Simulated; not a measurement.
# Stack of F-SiC-F chair under F-SiC-H chair, shifted by a third of the diagonal in a perpendicular field

What dipole does a perpendicular field induce in the stack of F-SiC-F chair under F-SiC-H chair, shifted by a third of the diagonal? A positive field points along +c.

Method: plane-wave DFT, PBEsol-D3(BJ), built-in PAW, in the first sound run; inputs show where later runs differ.

## 1. The structure

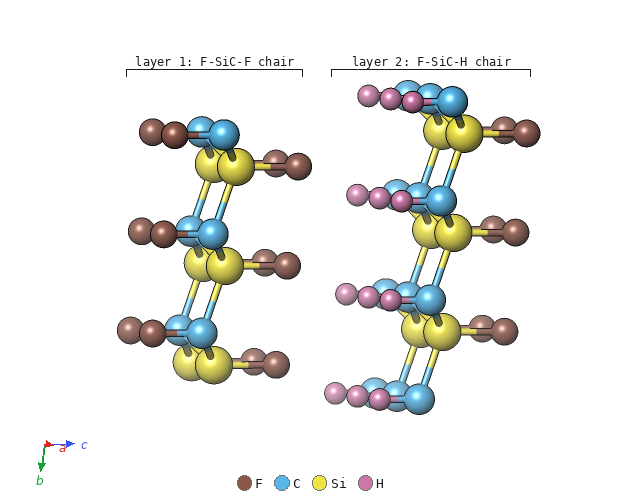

The cell as given, from the side, with the c axis across the page (fluorine brown, carbon blue, silicon yellow, hydrogen pink). 2×3×1 cells are drawn. Some periodic images of atoms are drawn too.

The cell holds 8 atoms: 3 F, 2 C, 2 Si and 1 H. Its edges and angles: a = 3.086 Å, b = 3.086 Å, c = 27.507 Å, α = 90.0°, β = 90.0°, γ = 120.0°. Regions: layer 1: F-SiC-F chair, 4 atoms (2 F, 1 C and 1 Si); layer 2: F-SiC-H chair, 4 atoms (1 H, 1 C, 1 Si and 1 F). Vacuum lies along c.

## 2. Relaxing the slab

The starting cell is a guess, so the in-plane lattice and the atoms are relaxed first, with the slab cut off from its images along the normal. The program lengthens the vector along the normal by itself, so c and the volume that it reports differ from the typed ones.

input.yaml reads:

```yaml
crystal:
  lattice:
    - [3.0855, 0.0, 0.0]
    - [-1.54275, 2.6721213834, 0.0]
    - [0.0, 0.0, 27.5066666667]
  atoms:
    - { symbol: F, position: [0.6666666667, 0.3333333333, 0.3271934077] }
    - { symbol: C, position: [0.6666666667, 0.3333333333, 0.3755453223] }
    - { symbol: Si, position: [0.3333333333, 0.6666666667, 0.3982064954] }
    - { symbol: F, position: [0.3333333333, 0.6666666667, 0.4592825982] }
    - { symbol: H, position: [0.0, 0.0, 0.5501696558] }
    - { symbol: C, position: [0.0, 0.0, 0.5890693165] }
    - { symbol: Si, position: [0.6666666667, 0.3333333333, 0.6117304896] }
    - { symbol: F, position: [0.6666666667, 0.3333333333, 0.6728065923] }
  periodic: [true, true, false]
kpoints:
  mp_grid: { grid: [12, 12, 1] }
hamiltonian:
  xc: pbesol
  dispersion: d3bj
scf:
  occupations: { method: fermi_dirac, width: 0.05 }
  convergence: { dr2_threshold: 1.0e-09 }
relax:
  f_tol: 0.004
  max_steps: 90
  cell: {}
output:
  write_potential: true
  write_density: true
  volumetric_format: npy
```

Run with:

```sh
> dft run input.yaml --threads 2 --pin off --max-ram 3072MiB --backend cpu --events-out ev --progress --plain --runs-dir out
```

Numbers of over 12 decimals in the logs are rounded to 6 here.

Output:

```text
Warning: crystal.periodic: the lattice vector that does not repeat stood 0.000° off the slab's normal, 27.507 Å along it as the deck builds it. The run solves the slab on a vector along the normal, 42.813 Å long, with every atom where it was (on the deck's vector they left 18.00 Å outside them, and the widest stretch free of ions among them is 2.50 Å). A fractional position that the run reports is one of the run's ce [...]
Warning: relax.cell: scf.convergence.dr2_threshold = 1e-9 eV is looser than the 2.10244121506e-10 eV advised for a relaxation that steers and ends on the stress (1e-10 eV for each atom of the cell: 8, times the square of relax.cell.stress_2d_tol = 0.05 N/m over 19.5 Å (the atoms' height at the walk's start and 5 Å past either face), 2.563e-2 GPa, over a crystal's default 0.05). What an SCF threshold leaves in a stress goes as its square root, and in the free energy as the threshold itself, and one threshold admits the most on a small cell: [figures from the program's tests cut] Set scf.convergence.dr2_threshold to 2.10244121506e-10 eV or tighter. [rest of the remark cut]
crystal.periodic: the lattice vector that does not repeat stood 0.000° off the slab's normal, 27.507 Å along it as the deck builds it. The run solves the slab on a vector along the normal, 42.813 Å long, with every atom where it was (on the deck's vector they left 18.00 Å outside them, and the widest stretch free of ions among them is 2.50 Å). A fractional position that the run reports is one of the run's cell, which [...]
Engine: dft, aarch64-unknown-linux-gnu
Pseudopotentials: kind: paw
Pseudopotential: F, paw, valence charge 7, recommended cutoff 420 eV (normal), F.paw
Pseudopotential: C, paw, valence charge 4, recommended cutoff 420 eV (normal), C.paw
Pseudopotential: Si, paw, valence charge 4, recommended cutoff 420 eV (normal), Si.paw
Pseudopotential: H, paw, valence charge 1, recommended cutoff 420 eV (normal), H.paw
Functional definition: PBEsol
  exchange = pbesol_x
  correlation = pbesol_c
Crystal: 8 atoms, lattice volume = 352.989 Å³
Basis set: ecut = 420 eV, 6851 PW (Γ), exchange–correlation on 48×48×576 points (8 copies of the dense FFT grid, shifted against one another)
Bands: 27, of which v1, the nominal top of the filled ones, is band 19 counted from 1 (18 counted from 0)
Symmetry: 6 space group operations
Space group: P3m1 (ITA 156), of the structure as read, at distance tolerance 7.1e-5 Å
k-points: 19 of 144 (time reversal used)
Non-local potential: F, projectors of the file, l = 0: 2, l = 1: 2, l = 2: 1
Non-local potential: C, projectors of the file, l = 0: 2, l = 1: 2, l = 2: 1
Non-local potential: Si, projectors of the file, l = 0: 2, l = 1: 2, l = 2: 2
Non-local potential: H, projectors of the file, l = 0: 2, l = 1: 1
PAW form: soft (Blöchl's): semilocal exchange-correlation on the pseudo side does not see the compensation charge
PAW frozen core: F, regenerated for the run's functional, and the local potential with it (the file was generated under x = pbe(κ = 0.804, μ = 0.219515), c = pbe(β = 0.066725))
PAW frozen core: C, regenerated for the run's functional, and the local potential with it (the file was generated under x = pbe(κ = 0.804, μ = 0.219515), c = pbe(β = 0.066725))
PAW frozen core: Si, regenerated for the run's functional, and the local potential with it (the file was generated under x = pbe(κ = 0.804, μ = 0.219515), c = pbe(β = 0.066725))
PAW one-centre angular grid: F, 110 points (default); XC on 64 Gauss nodes
PAW one-centre angular grid: C, 110 points (default); XC on 64 Gauss nodes
PAW one-centre angular grid: Si, 110 points (default); XC on 64 Gauss nodes
PAW one-centre angular grid: H, 110 points (default); XC on 64 Gauss nodes
Initial density: superposition of atomic densities (neutral atoms: chi_scale 0, normalization atom), corrected by the library's trained network
Initial wavefunctions: pseudopotential atomic-orbital guess
Functional: x = pbesol(κ = 0.804, μ = 0.123457), c = pbesol(β = 0.046)
SCF iter   1: F=—  HF=-4154.949461 eV  |F-HF|=—  |Δ(HF+E_count)|=         —  Δρ=5.43e-3  dr2=2.61e-1  ethr=1.77e-3  ⟨swp⟩=12.7  Hψ=4301  notcnv=0  defer=17
preconditioner: auto → Resta (q_TF=auto, 1.882 Å⁻¹)  ε∞=1.8  [insulator: Δε(μ)=0.949 eV  Ē_g=12.190 eV  σ=0.050 eV  W_gap=1.00  n_scr=24 (ndim 8)  ℏωp=11.2 eV  f_vac=0.718  D(μ)=0.00/eV (n_scr^D=0)  ε∞_Penn≈1.8  vacuum switching on, ρ_ref=1.1e-2 e/Å³]
SCF iter   2: F=—  HF=-4154.878205 eV  |F-HF|=—  |Δ(HF+E_count)|=   7.13e-2  Δρ=3.20e-3  dr2=2.74e-1  ethr=6.87e-4  ⟨swp⟩=3.9  Hψ=1156  notcnv=0  defer=52
preconditioner: auto → LDOS  [insulator: Δε(μ)=0.213 eV  Ē_g=12.088 eV  σ=0.050 eV  W_gap=0.73  n_scr=24 (ndim 8)  ℏωp=11.2 eV  f_vac=0.720  D(μ)=0.41/eV (n_scr^D=6)  ε∞_Penn≈1.9  β→1.0]
SCF iter   3: F=—  HF=-4154.873882 eV  |F-HF|=—  |Δ(HF+E_count)|=   4.32e-3  Δρ=2.17e-3  dr2=1.21e-1  ethr=6.87e-4  ⟨swp⟩=3.6  Hψ=967  notcnv=0  defer=51
SCF iter   4: F=—  HF=-4154.864572 eV  |F-HF|=—  |Δ(HF+E_count)|=   9.31e-3  Δρ=1.01e-3  dr2=4.44e-2  ethr=3.17e-4  ⟨swp⟩=2.8  Hψ=768  notcnv=0  defer=51
SCF iter   5: F=—  HF=-4154.860839 eV  |F-HF|=—  |Δ(HF+E_count)|=   3.73e-3  Δρ=3.85e-4  dr2=3.38e-4  ethr=1.17e-4  ⟨swp⟩=1.9  Hψ=663  notcnv=0  defer=51
SCF iter   6: F=—  HF=-4154.860939 eV  |F-HF|=—  |Δ(HF+E_count)|=   9.92e-5  Δρ=1.36e-4  dr2=4.44e-5  ethr=8.90e-7  ⟨swp⟩=3.1  Hψ=1132  notcnv=0  defer=51
SCF iter   7: F=—  HF=-4154.860898 eV  |F-HF|=—  |Δ(HF+E_count)|=   4.10e-5  Δρ=4.61e-5  dr2=1.19e-5  ethr=1.17e-7  ⟨swp⟩=3.3  Hψ=1039  notcnv=0  defer=51
SCF iter   8: F=—  HF=-4154.860906 eV  |F-HF|=—  |Δ(HF+E_count)|=   7.92e-6  Δρ=1.36e-5  dr2=1.21e-6  ethr=3.13e-8  ⟨swp⟩=2.9  Hψ=859  notcnv=0  defer=51
SCF iter   9: F=—  HF=-4154.861009 eV  |F-HF|=—  |Δ(HF+E_count)|=   1.03e-4  Δρ=4.21e-6  dr2=6.76e-8  ethr=3.19e-9  ⟨swp⟩=3.1  Hψ=962  notcnv=0  defer=51
SCF iter  10: F=—  HF=-4154.861009 eV  |F-HF|=—  |Δ(HF+E_count)|=   1.23e-7  Δρ=1.42e-6  dr2=2.33e-8  ethr=1.78e-10  ⟨swp⟩=3.2  Hψ=975  notcnv=0  defer=51
SCF iter  11: F=—  HF=-4154.861009 eV  |F-HF|=—  |Δ(HF+E_count)|=   5.46e-8  Δρ=5.58e-7  dr2=2.47e-9  ethr=6.13e-11  ⟨swp⟩=2.2  Hψ=745  notcnv=0  defer=51
SCF iter  12: F=-4154.861009 eV  HF=-4154.861009 eV  |F-HF|=1.10e-9  |Δ(HF+E_count)|=   1.06e-8  Δρ=1.73e-7  dr2=1.04e-10  ethr=2.63e-12  ⟨swp⟩=11.4  Hψ=3911  notcnv=0
SCF 1 converged in 12 iterations: F = -4154.861009 eV  dr2 = 1.04e-10
  greatest PAW one-centre occupation: 0.932 electrons in one spin orbital (limit 2), on the F atom at site 0 (counted from 0), in its partial waves of l = 0
[...]
relax step   5: F+E_penalty+E_count = -4155.30746562 eV  Δ(F+E_penalty+E_count) = -1.097e-3 eV  max|allowed force component| = 7.917e-2 eV/Å  Δτ_max = 0.0159 Å  P = -0.162 N/m  Ω = 359.429 Å³  energy of the carried Pulay correction = -6.840e-3 eV  fix = [c, alpha, beta]  reactions: c -0.000 N/m  (9 SCF iters, accepted)
[...]
relax step   6: F+E_penalty+E_count = -4155.30793929 eV  Δ(F+E_penalty+E_count) = -4.737e-4 eV  max|allowed force component| = 6.502e-3 eV/Å  Δτ_max = 0.0064 Å  P = +0.005 N/m  Ω = 359.121 Å³  energy of the carried Pulay correction = -6.516e-3 eV  fix = [c, alpha, beta]  reactions: c +0.000 N/m  (8 SCF iters, accepted)
[...]
relax step   7: F+E_penalty+E_count = -4155.30793461 eV  Δ(F+E_penalty+E_count) = +4.678e-6 eV  max|allowed force component| = 8.802e-4 eV/Å  Δτ_max = 0.0020 Å  P = +0.001 N/m  Ω = 359.128 Å³  energy of the carried Pulay correction = -6.523e-3 eV  fix = [c, alpha, beta]  reactions: c +0.000 N/m  (7 SCF iters, accepted)
[...]
relax step   8: F+E_penalty+E_count = -4155.31522918 eV  Δ(F+E_penalty+E_count) = -7.295e-3 eV  max|allowed force component| = 9.184e-4 eV/Å  Δτ_max = 0.0000 Å  P = +0.178 N/m  Ω = 359.128 Å³  fix = [c, alpha, beta]  reactions: c +0.000 N/m  stress off target by 1.78e-1 N/m on what of the cell is left free  SCF on the basis re-selected at this cell (its energy is not comparable with the rows above)  (9 SCF iters)
[...]
relax step   9: F+E_penalty+E_count = -4155.31483742 eV  Δ(F+E_penalty+E_count) = +3.918e-4 eV  max|allowed force component| = 3.599e-3 eV/Å  Δτ_max = 0.0007 Å  P = -0.012 N/m  Ω = 359.560 Å³  energy of the carried Pulay correction = -4.442e-4 eV  fix = [c, alpha, beta]  reactions: c -0.000 N/m  (6 SCF iters, accepted)
iter 1 solved again at ethr=4.19e-7 eV; its pass at ethr=3.10e-3 eV (dr2=1.59e-4 eV) is discarded
SCF iter   1: F=—  HF=-4155.315216 eV  |F-HF|=—  |Δ(HF+E_count)|=         —  Δρ=7.93e-6  dr2=2.79e-8  ethr=4.19e-7  ⟨swp⟩=5.4  Hψ=6712  notcnv=0
eigensolver tolerance schedule: the retry pair's looser diagonalisation over-reported the residual by 5706.37 of it (diagonalisation noise at 3.37 of the residual, at the tolerance the schedule requests for it); recorded, not acted on — ethr = c·dr2/N_el stays at c = 1.0e-1
preconditioner: auto → LDOS  [insulator: Δε(μ)=0.125 eV  Ē_g=12.358 eV  σ=0.050 eV  W_gap=0.53  n_scr=24 (ndim 8)  ℏωp=11.1 eV  f_vac=0.736  D(μ)=0.60/eV (n_scr^D=6)  ε∞_Penn≈1.8  β→1.0]
SCF iter   2: F=—  HF=-4155.315229 eV  |F-HF|=—  |Δ(HF+E_count)|=   1.23e-5  Δρ=4.21e-6  dr2=1.92e-8  ethr=7.34e-11  ⟨swp⟩=5.9  Hψ=2105  notcnv=0  defer=1
SCF iter   3: F=—  HF=-4155.315228 eV  |F-HF|=—  |Δ(HF+E_count)|=   7.26e-7  Δρ=1.66e-6  dr2=2.64e-9  ethr=5.05e-11  ⟨swp⟩=2.4  Hψ=899  notcnv=0  defer=1
SCF iter   4: F=—  HF=-4155.315229 eV  |F-HF|=—  |Δ(HF+E_count)|=   6.90e-7  Δρ=8.21e-7  dr2=1.57e-9  ethr=2.63e-12  ⟨swp⟩=20.3  Hψ=4994  notcnv=0
SCF iter   5: F=-4155.315229 eV  HF=-4155.315229 eV  |F-HF|=6.59e-9  |Δ(HF+E_count)|=   9.62e-8  Δρ=1.38e-7  dr2=6.20e-11  ethr=2.63e-12  ⟨swp⟩=14.7  Hψ=4064  notcnv=0
SCF 10 converged in 5 iterations: F = -4155.315229 eV  dr2 = 6.20e-11
relax step  10: F+E_penalty+E_count = -4155.31522880 eV  Δ(F+E_penalty+E_count) = -3.914e-4 eV  max|allowed force component| = 3.573e-3 eV/Å  Δτ_max = 0.0000 Å  P = -0.006 N/m  Ω = 359.560 Å³  fix = [c, alpha, beta]  reactions: c -0.000 N/m  stress off target by 5.61e-3 N/m on what of the cell is left free  SCF on the basis re-selected at this cell (its energy is not comparable with the rows above)  (5 SCF iters)
basis re-selected at this cell: Δ(F+E_penalty+E_count) = -3.914e-4 eV, ΔP = +0.006 N/m vs the last step (what re-selecting the basis moved, of the pressure what is left beyond the Pulay correction that the steps carried, after the strain that the cell walked since its last selection, with what the two solves' SCF thresholds leave and, on support functions, any second-order correction that the steps lacked; it is no m [...]
WARN: The output density's exchange-correlation potential varies sharply where the density is thin. Do not read a vacuum level from v_tot or v_xc, or from such a field of the output density. On a cell that repeats whose density bears no net charge and no dipole along the vacuum's axis use v_es (v_loc + v_h of the components); under efield.dipole_correction with no amplitude use v_es + v_field, which holds any externa [...]
SCF converged after 5 iterations
Free energy (F): -4155.315229 eV
Harris-Foulkes:  -4155.315229 eV  (|F-HF|=6.59e-9)
Internal energy: -4155.310432 eV  (E = F + TS)
E sigma→0 (E₀):  -4155.312830 eV
Entropy (-TS):   -0.004797 eV (-0.600 meV/atom)
Fermi energy:    -7.047626 eV
--- Per-component energies (eV) ---
  E_band       = -623.473962
  E_kinetic    = 900.238873
  E_local      = -111440.327948  (includes V_loc(G=0)·N_el)
  E_nonlocal   = 326.542966
  E_hartree    = 55167.938460
  E_xc         = -450.640931
  E_vxc        = -529.424382  (∫ρ·V_xc dr)
  E_paw        = -1769.880047  (= ΣΔE_a)
  E_vpaw       = -216.385993  (= ΣTr[D̂ρ^β])
  E_aug_tail   = 0.004878  (compensation charges beyond the density's cutoff)
  E_ewald      = 53111.176936
  E_disp       = -0.596269  (pairwise vdW)
  E_core_change = 0.232650  (= ΣΔE_core)
  E_smearing   = -0.004797  (= −TS)
  E_closure    = 0.000000  (closes the sum)
  Σ components = -4155.315229   (vs F -4155.315229, Δ=0.00e0)
--- Forces (eV/Å), atoms counted from 1 ---
  atom   1  F      0.00000000     0.00000000    -0.00014161
  atom   2  C     -0.00000000    -0.00000000    -0.00062383
  atom   3  Si     0.00000000     0.00000000     0.00116152
  atom   4  F      0.00000000     0.00000000    -0.00038796
  atom   5  H     -0.00000000     0.00000000    -0.00174427
  atom   6  C     -0.00000000    -0.00000000     0.00357463
  atom   7  Si     0.00000000     0.00000000    -0.00179968
  atom   8  F     -0.00000000    -0.00000000    -0.00002748
  max |Σ_I F_I| component: 1.13e-5 eV/Å
--- 2D stress c σ (N/m, compression-positive) ---
       -0.005610       0.000000       0.000000
        0.000000      -0.005610       0.000000
        0.000000       0.000000      -0.000000
  P = ½ c Tr σ = -0.0056 N/m
--- Band table (eV; the first three rows and the last of 19) ---
  k-point 0: bands = [... 15 lower, -8.9820, -8.9820, -7.2432, -7.0121, -7.0121, -3.2222, -1.8166, -1.6923, ... 4 higher]
  k-point 1: bands = [... 15 lower, -9.3884, -9.0844, -7.5357, -7.1375, -6.9793, -3.0058, -1.8202, -1.6283, ... 4 higher]
  k-point 2: bands = [... 15 lower, -10.2063, -9.3307, -8.6445, -7.4436, -6.4574, -2.9034, -1.8952, -1.2236, ... 4 higher]
  k-point 18: bands = [... 15 lower, -11.5748, -11.2606, -10.1136, -9.5865, -2.7420, -2.0867, -1.4963, -0.2531, ... 4 higher]
  the weakly bound empty levels are not read free of the cell's end (no_gap_told)
--- Relaxed structure (8 steps of the walk, 8 accepted, 2 SCFs on fresh bases) ---
  F+E_penalty+E_count = -4155.31522880 eV   max|allowed force component| = 3.573e-3 eV/Å   (the final SCF, on the basis selected at the relaxed cell)
  cell:  # Å, volume = 359.5601 Å³
    - [3.114088, 0, 0]
    - [-1.557044, 2.696879, 0]
    - [0, 0, 42.813333]
  atoms:
    - { symbol: F, position: [0.666667, 0.333333, 0.217320] }
    - { symbol: C, position: [0.666667, 0.333333, 0.250559] }
    - { symbol: Si, position: [0.333333, 0.666667, 0.263872] }
    - { symbol: F, position: [0.333333, 0.666667, 0.301276] }
    - { symbol: H, position: [-2.3129646347434412e-17, -1.8503717076008736e-17, 0.346430] }
    - { symbol: C, position: [-2.3129646347434415e-17, -1.8503717076008743e-17, 0.372312] }
    - { symbol: Si, position: [0.666667, 0.333333, 0.385370] }
    - { symbol: F, position: [0.666667, 0.333333, 0.422501] }
```

Run time: 5.3 min. Hardware: 2 threads of Arm Neoverse N1, shared host; peak memory 0.59 GiB; 6.7 min of CPU time.

Relaxation path:

| step | energy less that of the first step (eV) | largest force component (eV/Å) | volume (Å³) |
| --- | --- | --- | --- |
| 1 | 0.0000 | 3.3405 | 352.99 |
| 2 | -0.3181 | 1.6652 | 358.68 |
| 3 | -0.4378 | 0.4845 | 359.67 |
| 4 | -0.4454 | 0.2200 | 359.52 |
| 5 | -0.4465 | 0.0792 | 359.43 |
| 6 | -0.4469 | 0.0065 | 359.12 |
| 7 | -0.4469 | 0.0009 | 359.13 |
| 8* | -0.4542 | 0.0009 | 359.13 |
| 9 | -0.4538 | 0.0036 | 359.56 |
| 10* | -0.4542 | 0.0036 | 359.56 |

Relaxation steps marked * repeat the geometry before them on a plane-wave basis chosen anew for their cell, so energy and pressure can jump there.

The run keeps the 6 symmetry operations that it works with, so distortions that break them were not tested.

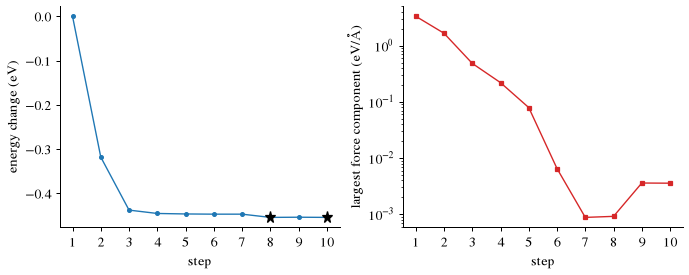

Energy and largest force along the relaxation. Stars mark steps on a basis chosen anew.

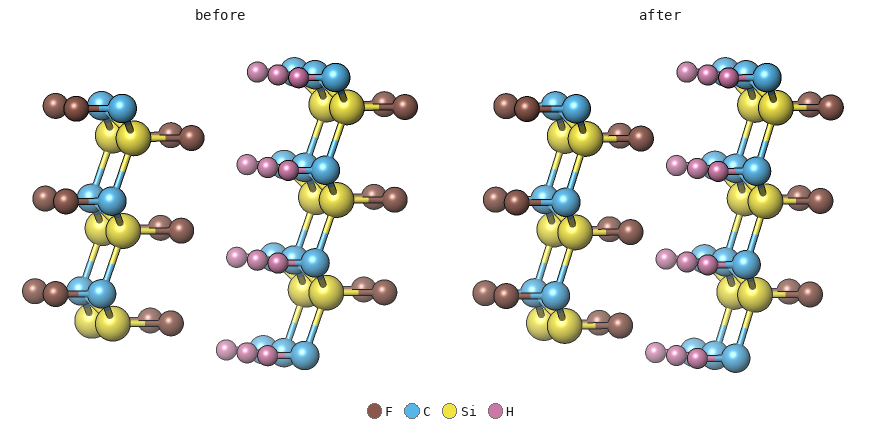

Before and after, at one scale.

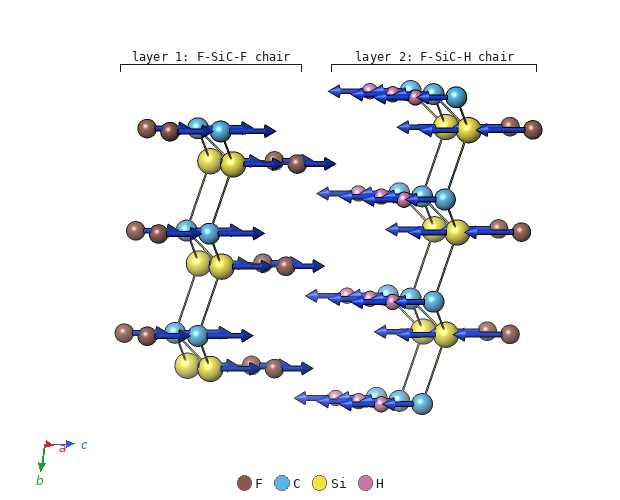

Displacements in the relaxation, exaggerated, measured against the changing cell; the longest in the cell stands for 0.42 Å. 2×3×1 cells are drawn. Some periodic images of atoms are drawn too.

| cell as run | before | after | change |
| --- | --- | --- | --- |
| a (Å) | 3.086 | 3.114 | +0.9 % |
| b (Å) | 3.086 | 3.114 | +0.9 % |

The atoms that moved most (Å, along periodic axes as changes of fractional coordinates times the final cell, across vacuum about the mean position):

| atom | dx | dy | dz | length |
| --- | --- | --- | --- | --- |
| F8 | 0.000 | 0.000 | -0.418 | 0.418 |
| C2 | 0.000 | 0.000 | 0.397 | 0.397 |
| Si3 | 0.000 | 0.000 | 0.344 | 0.344 |
| Si7 | 0.000 | 0.000 | -0.328 | 0.328 |
| F1 | 0.000 | 0.000 | 0.304 | 0.304 |
| H5 | 0.000 | 0.000 | -0.302 | 0.302 |
| F4 | 0.000 | 0.000 | 0.265 | 0.265 |
| C6 | 0.000 | 0.000 | -0.263 | 0.263 |

The relaxed structure:

```cif
data_structure
_symmetry_space_group_name_H-M 'P 1'
_symmetry_Int_Tables_number 1
_cell_length_a 3.1141
_cell_length_b 3.1141
_cell_length_c 42.8133
_cell_angle_alpha 90.000
_cell_angle_beta 90.000
_cell_angle_gamma 120.000
_cell_volume 359.56
loop_
_atom_site_label
_atom_site_type_symbol
_atom_site_fract_x
_atom_site_fract_y
_atom_site_fract_z
_atom_site_occupancy
F1 F 0.66667 0.33333 0.21732 1
C2 C 0.66667 0.33333 0.25056 1
Si3 Si 0.33333 0.66667 0.26387 1
F4 F 0.33333 0.66667 0.30128 1
H5 H 0.00000 0.00000 0.34643 1
C6 C 0.00000 0.00000 0.37231 1
Si7 Si 0.66667 0.33333 0.38537 1
F8 F 0.66667 0.33333 0.42250 1
```

Numbers from this step:

| Property | Result |
| --- | --- |
| energy at zero smearing | -4155.3128 eV |

The lattice constant a goes from 3.086 to 3.114 Å.

[end of part 1 of 3]

[Logs are printed without paths, hosts, clocks, repeated set-up lines and the standing remarks that a program may print on its own settings, such as how far it seeks lower states.]

[Hosts, paths, dates, database ids (printed as entryN), source tags and the programs' standing remarks are cut or masked in the printed files.]

[Maps of the electrostatic potential energy from the program leave out the sawtooth potential of an applied field or a dipole correction, so their vacuum need not be flat; planar profiles and work functions include it.]
